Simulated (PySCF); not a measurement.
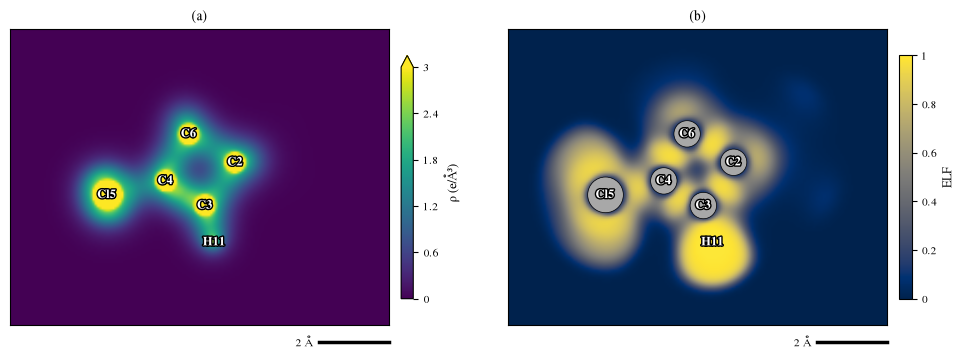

The picture shows: C4H7ClSi. (a) total electron density; (b) ELF on the plane of atoms C3, C4 and C6. Grey discs cover the atomic cores in the ELF map.

Geometry: GFN2-xTB.

These are results of PySCF 2.14.0, PBE0/def2-SVPD, SCF density, gas phase, not measurements.

The calculation's input:

```
{"job": {"kind": "uv", "xc": "PBE0", "basis": "def2-SVPD", "nstates": 8, "ntriplets": 3}, "charge": 0, "multiplicity": 1}
Si    -1.872822    -0.003352    -0.063870
C     -0.106976     0.233665     0.603944
C      0.784417     1.121563    -0.225472
C      1.623220     0.130027    -0.512635
Cl     3.038347    -0.008937    -1.465540
C      0.896477    -0.910349     0.283440
H     -2.519574    -1.058393     0.718783
H     -1.797897    -0.385684    -1.472879
H     -2.601893     1.255738     0.087746
H     -0.115080     0.503467     1.661334
H      0.730521     2.162028    -0.481509
H      1.440659    -1.297317     1.142717
H      0.496214    -1.741971    -0.293785
```

Run with:

```sh
OMP_NUM_THREADS=1 python probes_run.py task.json out
```

Q: What does the map show?

A: Atoms in the plane: C, Cl and H. C–C (1.33 Å): ρ is about 2.3 e/Å³ halfway; the ELF peaks at about 0.90 between the atoms; a multiple bond. C–Cl (1.71 Å): ρ is about 1.5 e/Å³ halfway; the ELF peaks at about 0.90 between the atoms (a shared electron pair). C–H (1.07 Å): ρ at the midpoint is about 2 e/Å³; the ELF climbs to about 1 towards the hydrogen, as it does in any bond to H: an ordinary covalent bond to hydrogen. C–C (1.50 Å): the density is about 1.7 e/Å³ at the midpoint; the ELF peaks at about 0.95 between the atoms, as expected for a covalent bond. The ELF also peaks beside Cl5, away from the bonds: lone-pair regions.

Time and hardware: the TDDFT PBE0/def2-SVPD run behind this (13 atoms in its input) took 54 s of wall time on one thread of Arm Neoverse N1, with a peak memory of 0.69 GiB. The host was shared with other jobs, which can slow a run.
